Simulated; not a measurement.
# The stack of stanene under honeycomb InSb, upper layer turned by 180° between two gates, part 2 of 4

How does the stack of stanene under honeycomb InSb, upper layer turned by 180° take up charge from its gate?

Plane-wave DFT, PBE-D3(BJ), built-in PAW.

So far. Step 2 (Relaxing the slab): The lattice constant a goes from 4.660 to 4.720 Å.

### Step 3. Gated layer, added electrons 0, start network

The slab is cut off from its images along the normal. A charged sheet stands for each gate, the layer takes the opposite charge, and a barrier ahead of the sheet keeps electrons from leaking to it. The uncharged case sets the zero; a dense mesh is needed because few carriers fill a small part of the zone.

The cell differs from the one that the last finished run ended in (c 40.200 → 38.898 Å).

input.yaml

```yaml
crystal:
  lattice:
    - [4.7198663252, 0.0, 0.0]
    - [-2.3599331626, 4.0875241401, 0.0]
    - [0.0, 0.0, 38.897897272]
  atoms:
    - { symbol: Sn, position: [0.6666666667, 0.3333333333, 0.4447541182] }
    - { symbol: Sn, position: [0.3333333333, 0.6666666667, 0.4721718023] }
    - { symbol: Sb, position: [0.6666666667, 0.3333333333, 0.5297387108] }
    - { symbol: In, position: [0.0, 0.0, 0.5552458818] }
  periodic: [true, true, false]
  symmetry: { detect: true }
kpoints:
  mp_grid: { grid: [60, 60, 1] }
  band_path:
    path: [[0, 0, 0], [0.5, 0, 0], [0.33333333, 0.33333333, 0], [0, 0, 0]]
    npoints: 16
hamiltonian:
  xc: pbe
  dispersion: d3bj
scf:
  occupations: { method: fermi_dirac, width: 0.02585 }
  convergence: { dr2_threshold: 1.0e-10 }
output:
  forces: true
  eigenvalues: true
  dos: { projected: true, e_range: [-3, 3], de: 0.01 }
  write_potential: true
  write_density: true
  volumetric_format: npy
  elf: true
external_charges:
  - { charge: 0, barrier: 10, axis: 3, height: 25.098, sigma: 0.25 }
  - { charge: 0, barrier: 10, axis: 3, height: 13.8, sigma: 0.25 }
```

The run is started by

```
> dft run input.yaml --threads 4 --pin off --max-ram 12288MiB --backend cpu --events-out ev --progress --plain --runs-dir out
```

Numbers of over 12 decimals in the logs are rounded to 6 here.

The log of the run:

```text
[...]
Crystal: 4 atoms, lattice volume = 750.440 Å³
Basis set: ecut = 420 eV, 14655 PW (Γ), exchange–correlation on 64×64×540 points (8 copies of the dense FFT grid, shifted against one another)
Bands: 34, of which v1, the nominal top of the filled ones, is band 28 counted from 1 (27 counted from 0)
Symmetry: 6 space group operations
[...]
k-points: 331 of 3600 (time reversal used)
[...]
SCF iter   1: F=—  HF=-24130.490408 eV  |F-HF|=—  |Δ(HF+E_count)|=         —  Δρ=8.04e-4  dr2=1.65e-2  ethr=1.77e-3  ⟨swp⟩=16.5  Hψ=83933  notcnv=0  defer=26
[...]
SCF iter  11: F=-24130.488184 eV  HF=-24130.488184 eV  |F-HF|=1.34e-9  |Δ(HF+E_count)|=   2.59e-9  Δρ=7.29e-8  dr2=6.57e-11  ethr=1.00e-12  ⟨swp⟩=21.7  Hψ=109975  notcnv=0
SCF 1 converged in 11 iterations: F = -24130.488184 eV  dr2 = 6.57e-11
[...]
NSCF: frozen V_eff on 49 k-points
[...]
SCF converged after 11 iterations
Free energy (F): -24130.488184 eV
[...]
Internal energy: -24130.486935 eV  (E = F + TS)
E sigma→0 (E₀):  -24130.487559 eV
Entropy (-TS):   -0.001249 eV (-0.312 meV/atom)
Fermi energy:    -3.673832 eV
[...]
--- Forces (eV/Å), atoms and charges each counted from 1 ---
  atom   1  Sn     0.00000000    -0.00000000    -0.00955481
  atom   2  Sn     0.00000000     0.00000000     0.01462090
  atom   3  Sb     0.00000000     0.00000000     0.01002523
  atom   4  In     0.00000000    -0.00000000    -0.01835097
  external charge   1     0.00000000     0.00000000     0.02441633
  external charge   2     0.00000000     0.00000000    -0.02115626
  max |Σ_I F_I| component, the external charges' with the atoms': 4.16e-7 eV/Å
--- Band table (eV; the first three rows and the last of 331) ---
  k-point 0: bands = [... 24 lower, -4.9229, -4.9229, -3.9631, -3.8318, -3.8318, -3.1875, -1.5096, -1.3065, ... 2 higher]
  k-point 1: bands = [... 24 lower, -4.9287, -4.9184, -4.0970, -3.8339, -3.7024, -3.1739, -1.5321, -1.3057, ... 2 higher]
  k-point 2: bands = [... 24 lower, -4.9457, -4.9069, -4.2783, -3.8401, -3.5358, -3.1314, -1.5938, -1.3014, ... 2 higher]
  k-point 330: bands = [... 24 lower, -6.8457, -6.5524, -5.7881, -3.7237, -3.4848, -2.6316, -0.0966, -0.0950, ... 2 higher]
```

The job ended after 6.3 min (4 threads of Arm Neoverse V1, shared host; peak memory 5.4 GiB).

Reading the cycles: dr2 is the Hartree energy of the density residual (eV), the measure of convergence; HF is the Harris–Foulkes estimate of the energy, which meets the free energy F at convergence.

This step gave:

```
energy at zero smearing                                                             : -24130.4876 eV
potential beyond the upper barrier and gate, less the barrier, from the Fermi level : 3.618 eV
```

Running mean over a fixed 2.7 Å (it still follows the layers) of the planar mean; beyond a gate it holds the 10 eV model barrier. Electron's electrostatic potential energy less the Fermi level against z:

```csv
z (Å),electron's electrostatic potential energy less the Fermi level (eV)
5.0,13.7
7.5,13.7
10.0,13.7
12.5,13.2
15.0,4.13
17.5,-1.38
20.0,-2.86
22.5,-0.685
25.0,8.24
27.5,13.6
30.0,13.6
32.5,13.6
35.0,13.6
```

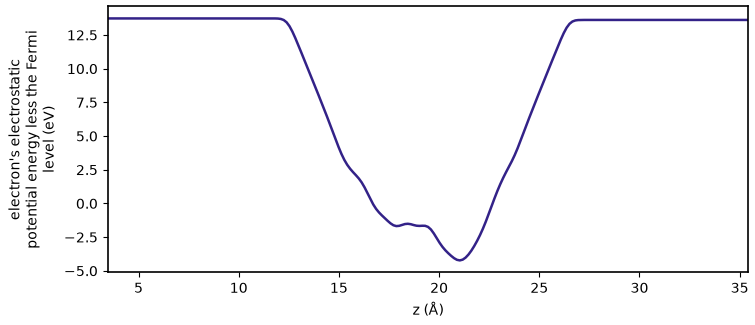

Electron's electrostatic potential energy less the Fermi level against z.

The density of states has structure finer than the step of the table below, so its rows give means over 0.25 eV, whole bins alone (the curve runs from -3 to 1.99 eV). Peaks (eV: height): -2.770: 9.94, -2.410: 5.83, -2.160: 5.42, -1.000: 4.79, -0.460: 5.04, 0.260: 6.78, 0.910: 9.56.

Density of states against energy, zero at the Fermi level; means over each step:

```csv
energy (eV),density of states (states/eV a cell)
-2.75,4.12
-2.50,5.03
-2.25,2.58
-2.00,1.96
-1.75,1.65
-1.50,1.95
-1.25,1.69
-1.00,3.16
-0.75,1.91
-0.50,2.71
-0.25,2.48
0.00,0.985
0.25,3.96
0.50,2.52
0.75,1.25
1.00,3.50
1.25,2.54
1.50,1.71
1.75,2.02
```

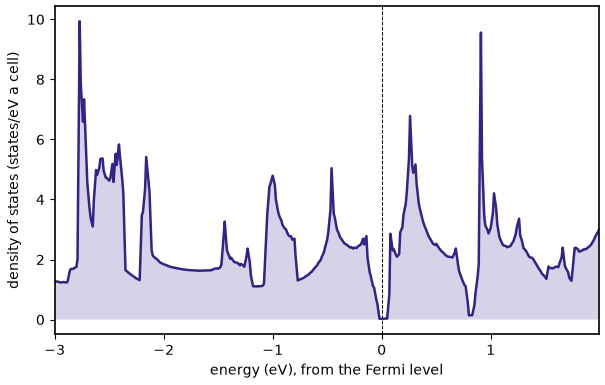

Density of states, plotted against energy.

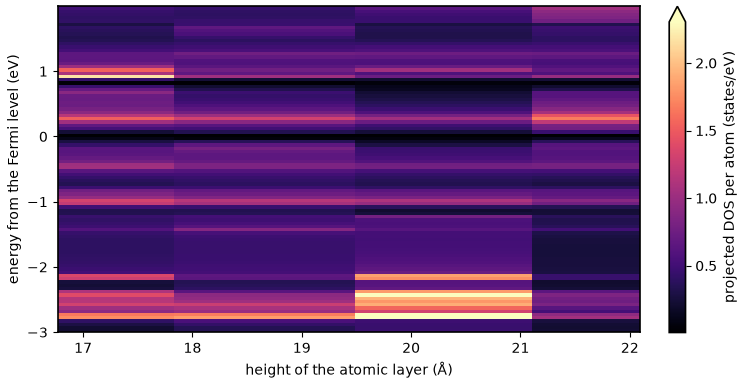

Projected DOS per atom over height of the atomic layer and energy from the Fermi level. Layers: Sn Sn Sb In from below.

The electronic bands at the labelled points (eV, zero at the Fermi level):

| point | band 25 | band 26 | band 27 | band 28 | band 29 | band 30 | band 31 | band 32 |
| --- | --- | --- | --- | --- | --- | --- | --- | --- |
| Γ | -1.25 | -1.25 | -0.29 | -0.16 | -0.16 | 0.49 | 2.16 | 2.37 |
| M | -2.47 | -2.41 | -1.46 | -1.02 | 0.07 | 0.91 | 1.75 | 2.36 |
| K | -3.17 | -2.88 | -2.11 | -0.05 | 0.19 | 1.04 | 3.58 | 3.58 |
| Γ | -1.25 | -1.25 | -0.29 | -0.16 | -0.16 | 0.49 | 2.16 | 2.37 |

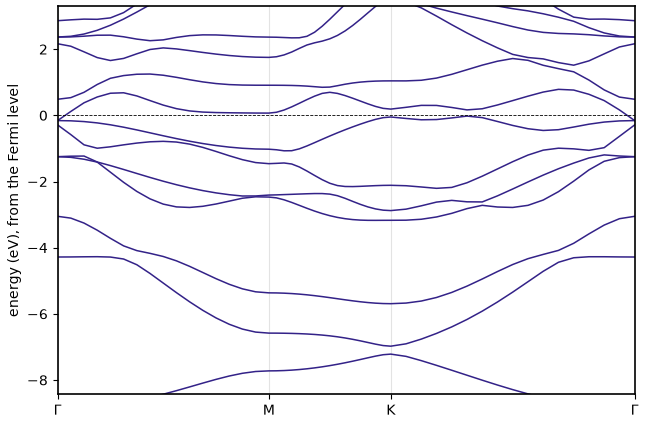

Electronic bands along the path.

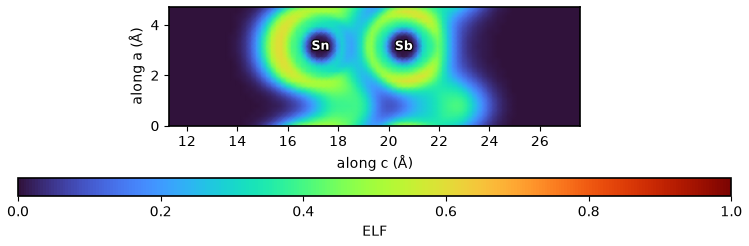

ELF in the ca plane at fractional y = 0.333, with atoms of Sn and Sb within 0.2 Å of it. It is the smooth field of the valence electrons, not physical close to the nuclei. The far vacuum is left out of the map.

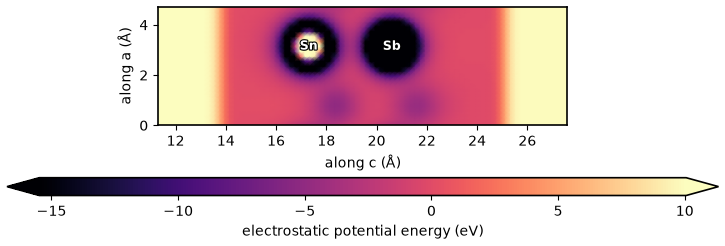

Electrostatic potential energy in the ca plane at fractional y = 0.333, with atoms of Sn and Sb within 0.2 Å of it. With pseudopotentials it is smooth inside the atoms' cores, unlike the true potential. The far vacuum is left out of the map.

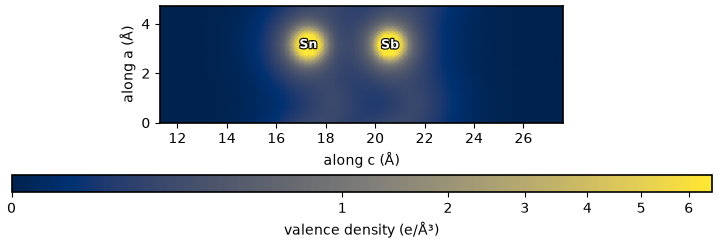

Valence density in the ca plane at fractional y = 0.333, with atoms of Sn and Sb within 0.2 Å of it. It is the smooth field of the valence electrons, not physical close to the nuclei. The colour scale is stretched toward low values. The far vacuum is left out of the map.

There is no gap.

### Step 4. Gated layer, added electrons -1×10¹³ per cm²

Edit input.yaml of step 3 so:

```diff
@@ -12,2 +12,3 @@
   symmetry: { detect: true }
+total_charge: 0.019292
 kpoints:
@@ -26,3 +27,2 @@
   eigenvalues: true
-  dos: { projected: true, e_range: [-3, 3], de: 0.01 }
   write_potential: true
@@ -30,5 +30,6 @@
   volumetric_format: npy
-  elf: true
 external_charges:
   - { charge: 0, barrier: 10, axis: 3, height: 25.098, sigma: 0.25 }
+  - { charge: -0.009646, axis: 3, height: 26.598, sigma: 0.5 }
   - { charge: 0, barrier: 10, axis: 3, height: 13.8, sigma: 0.25 }
+  - { charge: -0.009646, axis: 3, height: 12.3, sigma: 0.5 }
```

The log of the run:

```text
[...]
Crystal: 4 atoms, lattice volume = 750.440 Å³
Basis set: ecut = 420 eV, 14655 PW (Γ), exchange–correlation on 64×64×540 points (8 copies of the dense FFT grid, shifted against one another)
Bands: 34, of which v1, the nominal top of the filled ones, is band 28 counted from 1 (27 counted from 0)
Symmetry: 6 space group operations
[...]
k-points: 331 of 3600 (time reversal used)
[...]
SCF iter  12: F=-24130.414129 eV  HF=-24130.414129 eV  |F-HF|=9.13e-10  |Δ(HF+E_count)|=   5.11e-9  Δρ=3.54e-8  dr2=1.44e-11  ethr=1.00e-12  ⟨swp⟩=26.2  Hψ=98755  notcnv=0
SCF 1 converged in 12 iterations: F = -24130.414129 eV  dr2 = 1.44e-11
[...]
SCF converged after 12 iterations
Free energy (F): -24130.414129 eV
[...]
Internal energy: -24130.412480 eV  (E = F + TS)
E sigma→0 (E₀):  -24130.413304 eV
Entropy (-TS):   -0.001649 eV (-0.412 meV/atom)
Fermi energy:    -4.026385 eV
[...]
--- Forces (eV/Å), atoms and charges each counted from 1 ---
  atom   1  Sn     0.00000000    -0.00000000    -0.00948335
  atom   2  Sn     0.00000000     0.00000000     0.01660437
  atom   3  Sb     0.00000000     0.00000000     0.01616718
  atom   4  In     0.00000000    -0.00000000    -0.02623222
  external charge   1     0.00000000     0.00000000     0.02280646
  external charge   2     0.00000000     0.00000000    -0.00043702
  external charge   3     0.00000000     0.00000000    -0.01986223
  external charge   4     0.00000000     0.00000000     0.00043689
  max |Σ_I F_I| component, the external charges' with the atoms': 7.37e-8 eV/Å
--- Band table (eV; the first three rows and the last of 331) ---
  k-point 0: bands = [... 24 lower, -5.2485, -5.2485, -4.2841, -4.1564, -4.1564, -3.4960, -1.8040, -1.6296, ... 2 higher]
  k-point 1: bands = [... 24 lower, -5.2543, -5.2437, -4.4196, -4.1584, -4.0250, -3.4829, -1.8316, -1.6232, ... 2 higher]
  k-point 2: bands = [... 24 lower, -5.2713, -5.2317, -4.6012, -4.1646, -3.8565, -3.4421, -1.9015, -1.6088, ... 2 higher]
  k-point 330: bands = [... 24 lower, -7.1701, -6.8753, -6.1077, -4.0427, -3.7997, -2.9433, -0.4065, -0.3977, ... 2 higher]
```

Run time: 6.5 min. Hardware: 4 threads; peak memory 5.4 GiB; 26 min of CPU time.

Numbers from this step:

| Item | Value |
| --- | --- |
| energy at zero smearing | -24130.4133 eV |
| potential beyond the upper barrier and gate, less the barrier, from the Fermi level | 3.964 eV |

The electronic bands at the labelled points (eV, zero at the Fermi level):

```
point  band 25  band 26  band 27  band 28  band 29  band 30  band 31  band 32
    Γ    -1.22    -1.22    -0.26    -0.13    -0.13     0.53     2.22     2.40
    M    -2.44    -2.38    -1.43    -0.99     0.10     0.95     1.79     2.41
    K    -3.14    -2.85    -2.08    -0.02     0.23     1.08     3.62     3.63
    Γ    -1.22    -1.22    -0.26    -0.13    -0.13     0.53     2.22     2.40
```

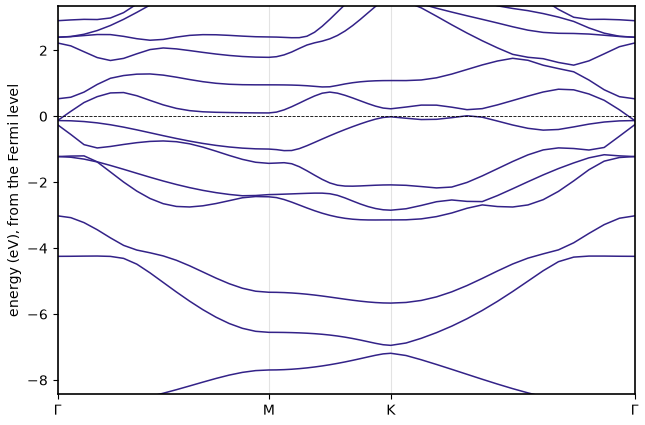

Electronic bands along the path.

Against the uncharged case this takes -0.35 V.

### Step 5. Gated layer, added electrons -2×10¹³ per cm²

Edit input.yaml of step 4 so:

```diff
@@ -12,3 +12,3 @@
   symmetry: { detect: true }
-total_charge: 0.019292
+total_charge: 0.038586
 kpoints:
@@ -32,4 +32,4 @@
   - { charge: 0, barrier: 10, axis: 3, height: 25.098, sigma: 0.25 }
-  - { charge: -0.009646, axis: 3, height: 26.598, sigma: 0.5 }
+  - { charge: -0.019293, axis: 3, height: 26.598, sigma: 0.5 }
   - { charge: 0, barrier: 10, axis: 3, height: 13.8, sigma: 0.25 }
-  - { charge: -0.009646, axis: 3, height: 12.3, sigma: 0.5 }
+  - { charge: -0.019293, axis: 3, height: 12.3, sigma: 0.5 }
```

The log of the run:

```text
[...]
Crystal: 4 atoms, lattice volume = 750.440 Å³
Basis set: ecut = 420 eV, 14655 PW (Γ), exchange–correlation on 64×64×540 points (8 copies of the dense FFT grid, shifted against one another)
Bands: 34, of which v1, the nominal top of the filled ones, is band 28 counted from 1 (27 counted from 0)
Symmetry: 6 space group operations
[...]
k-points: 331 of 3600 (time reversal used)
[...]
--- Band table (eV; the first three rows and the last of 331) ---
  k-point 0: bands = [... 24 lower, -5.5754, -5.5754, -4.6065, -4.4823, -4.4823, -3.8060, -2.1008, -1.9541, ... 2 higher]
  k-point 1: bands = [... 24 lower, -5.5812, -5.5705, -4.7435, -4.4843, -4.3490, -3.7933, -2.1346, -1.9477, ... 2 higher]
  k-point 2: bands = [... 24 lower, -5.5982, -5.5580, -4.9255, -4.4905, -4.1787, -3.7541, -2.2125, -1.9283, ... 2 higher]
  k-point 330: bands = [... 24 lower, -7.4960, -7.1994, -6.4285, -4.3632, -4.1159, -3.2563, -0.7179, -0.7021, ... 2 higher]
[key lines of the parts left out:]
SCF converged after 12 iterations
Free energy (F): -24130.333875 eV
Fermi energy:    -4.368307 eV
```

Wall time 6.6 min (4 threads); peak memory 5.3 GiB; 26 min of CPU time.

The electronic bands at the labelled points (eV, zero at the Fermi level):

| point | band 25 | band 26 | band 27 | band 28 | band 29 | band 30 | band 31 | band 32 |
| --- | --- | --- | --- | --- | --- | --- | --- | --- |
| Γ | -1.21 | -1.21 | -0.24 | -0.11 | -0.11 | 0.56 | 2.27 | 2.41 |
| M | -2.43 | -2.35 | -1.41 | -0.98 | 0.12 | 0.98 | 1.81 | 2.43 |
| K | -3.13 | -2.83 | -2.06 | 0.01 | 0.25 | 1.11 | 3.65 | 3.67 |
| Γ | -1.21 | -1.21 | -0.24 | -0.11 | -0.11 | 0.56 | 2.27 | 2.41 |

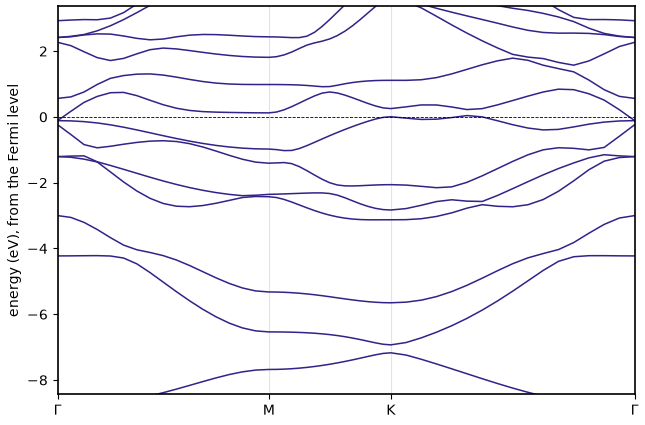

Electronic bands along the path.

Against the uncharged case this takes -0.69 V.

### Step 6. Gated layer, added electrons -4×10¹³ per cm²

Edit input.yaml of step 5 so:

```diff
@@ -12,3 +12,3 @@
   symmetry: { detect: true }
-total_charge: 0.038586
+total_charge: 0.07717
 kpoints:
@@ -32,4 +32,4 @@
   - { charge: 0, barrier: 10, axis: 3, height: 25.098, sigma: 0.25 }
-  - { charge: -0.019293, axis: 3, height: 26.598, sigma: 0.5 }
+  - { charge: -0.038585, axis: 3, height: 26.598, sigma: 0.5 }
   - { charge: 0, barrier: 10, axis: 3, height: 13.8, sigma: 0.25 }
-  - { charge: -0.019293, axis: 3, height: 12.3, sigma: 0.5 }
+  - { charge: -0.038585, axis: 3, height: 12.3, sigma: 0.5 }
```

The log of the run:

```text
[...]
Crystal: 4 atoms, lattice volume = 750.440 Å³
Basis set: ecut = 420 eV, 14655 PW (Γ), exchange–correlation on 64×64×540 points (8 copies of the dense FFT grid, shifted against one another)
Bands: 34, of which v1, the nominal top of the filled ones, is band 28 counted from 1 (27 counted from 0)
Symmetry: 6 space group operations
[...]
k-points: 331 of 3600 (time reversal used)
[...]
--- Band table (eV; the first three rows and the last of 331) ---
  k-point 0: bands = [... 24 lower, -6.2340, -6.2340, -5.2563, -5.1389, -5.1389, -4.4304, -2.7019, -2.6079, ... 2 higher]
  k-point 1: bands = [... 24 lower, -6.2398, -6.2287, -5.3961, -5.1409, -5.0019, -4.4186, -2.7519, -2.6014, ... 2 higher]
  k-point 2: bands = [... 24 lower, -6.2568, -6.2152, -5.5787, -5.1470, -4.8285, -4.3822, -2.8441, -2.5821, ... 2 higher]
  k-point 330: bands = [... 24 lower, -8.1527, -7.8523, -7.0746, -5.0095, -4.7524, -3.8871, -1.3463, -1.3167, ... 2 higher]
[key lines of the parts left out:]
SCF converged after 12 iterations
Free energy (F): -24130.155237 eV
Fermi energy:    -5.043757 eV
```

Wall time 6.7 min (4 threads); peak memory 5.3 GiB; 27 min of CPU time.

Against the uncharged case this takes -1.37 V.

### Step 7. Gated layer, added electrons -7×10¹³ per cm²

Edit input.yaml of step 6 so:

```diff
@@ -12,3 +12,3 @@
   symmetry: { detect: true }
-total_charge: 0.07717
+total_charge: 0.135048
 kpoints:
@@ -32,4 +32,4 @@
   - { charge: 0, barrier: 10, axis: 3, height: 25.098, sigma: 0.25 }
-  - { charge: -0.038585, axis: 3, height: 26.598, sigma: 0.5 }
+  - { charge: -0.067524, axis: 3, height: 26.598, sigma: 0.5 }
   - { charge: 0, barrier: 10, axis: 3, height: 13.8, sigma: 0.25 }
-  - { charge: -0.038585, axis: 3, height: 12.3, sigma: 0.5 }
+  - { charge: -0.067524, axis: 3, height: 12.3, sigma: 0.5 }
```

The log of the run:

```text
[...]
Crystal: 4 atoms, lattice volume = 750.440 Å³
Basis set: ecut = 420 eV, 14655 PW (Γ), exchange–correlation on 64×64×540 points (8 copies of the dense FFT grid, shifted against one another)
Bands: 34, of which v1, the nominal top of the filled ones, is band 28 counted from 1 (27 counted from 0)
Symmetry: 6 space group operations
[...]
k-points: 331 of 3600 (time reversal used)
[...]
--- Band table (eV; the first three rows and the last of 331) ---
  k-point 0: bands = [... 24 lower, -7.2335, -7.2335, -6.2430, -6.1353, -6.1353, -5.3781, -3.6218, -3.6002, ... 2 higher]
  k-point 1: bands = [... 24 lower, -7.2393, -7.2277, -6.3870, -6.1373, -5.9932, -5.3674, -3.7066, -3.5937, ... 2 higher]
  k-point 2: bands = [... 24 lower, -7.2563, -7.2127, -6.5704, -6.1434, -5.8159, -5.3346, -3.8127, -3.5744, ... 2 higher]
  k-point 330: bands = [... 24 lower, -9.1491, -8.8434, -8.0547, -5.9909, -5.7175, -4.8445, -2.3022, -2.2529, ... 2 higher]
[key lines of the parts left out:]
SCF converged after 12 iterations
Free energy (F): -24129.842164 eV
Fermi energy:    -6.056198 eV
```

Run time: 6.8 min. Hardware: 4 threads; peak memory 5.3 GiB; 27 min of CPU time.

Against the uncharged case this takes -2.38 V.

(Part 2 of 4 ends here.)

[Logs are printed without paths, hosts, clocks, repeated set-up lines and the standing remarks that a program may print on its own settings, such as how far it seeks lower states.]

[Hosts, paths, dates, database ids (printed as entryN), source tags and the programs' standing remarks are cut or masked in the printed files.]

[Maps of the electrostatic potential energy from the program leave out the sawtooth potential of an applied field or a dipole correction, so their vacuum need not be flat; planar profiles and work functions include it.]
